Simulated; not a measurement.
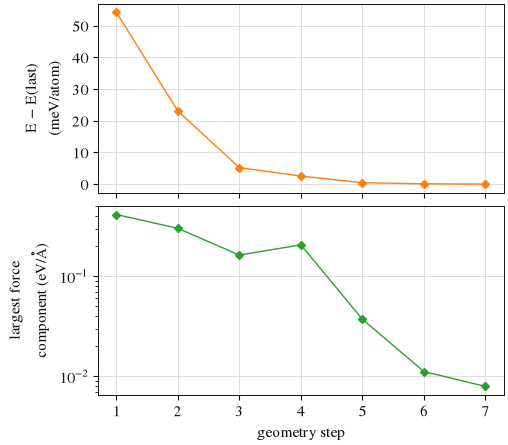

History of a geometry optimisation. Only the atoms move.

Ra$_{3}$F$_{8}$ (defect cell, 11 atoms in the cell); DFT PBE, scalar-relativistic, plane waves, PAW; cutoff 600 eV, 4×4×4 k-mesh, Gaussian smearing of 0.05 eV.

Q: How did the optimisation end?

A: The optimisation met its thresholds at geometry 7, counting the start as the first. The energy fell by about 54 meV/atom from the first step to the last. The largest force component goes from about 0.41 eV/Å at the start to 8 × 10⁻³ eV/Å at the end.

The PBE relaxation behind this (11 atoms in its input) took 56 s of wall time on 8 threads of Arm Neoverse V2. The host was shared with other jobs. The program was a development build.
